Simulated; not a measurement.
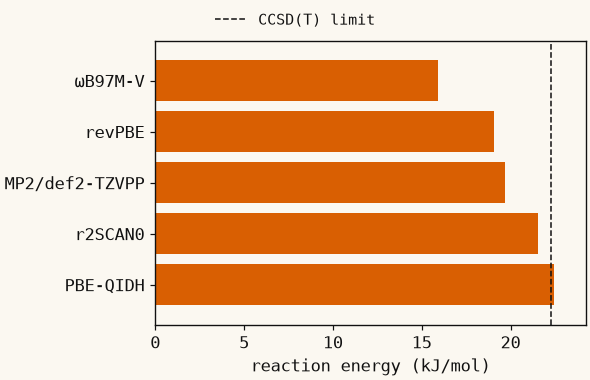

Electronic reaction energy of GeAsH₅O (O[AsH][GeH3]) + H₂O (O) → AsH₃O₂ (O[AsH]O) + GeH₄ ([GeH4]) (SMILES in brackets) at several levels (functionals in def2-TZVPP unless a basis is named), isolated molecules at PBE0-D4 triple-zeta geometries, minima by their frequencies, no zero-point or thermal terms. The line is frozen-core CCSD(T) at the basis limit (MP2 extrapolated from triple and quadruple zeta, plus CCSD(T) less MP2 in a smaller set). PBE-QIDH holds a correlation term that converges slowly with the basis, so part of the distance to the limit is basis error. No dispersion term is added to revPBE, r2SCAN0 and PBE-QIDH. The distance of MP2/def2-TZVPP to the limit includes basis error.

What range do the values span, the line included?

Answer. From 15.9 kJ/mol (ωB97M-V) to 22.4 kJ/mol (PBE-QIDH).

Give the values.

Answer.
| level | kJ/mol | less CCSD(T) limit |
| --- | --- | --- |
| ωB97M-V | 15.9 | −6.4 |
| revPBE | 19.1 | −3.2 |
| MP2/def2-TZVPP | 19.7 | −2.6 |
| r2SCAN0 | 21.5 | −0.8 |
| PBE-QIDH | 22.4 | 0.2 |
| CCSD(T) limit | 22.3 | 0.0 |

Known limits of this run: no scalar relativity up to krypton; outer-core shells are correlated without core-valence functions, which makes the correlated values less sure.
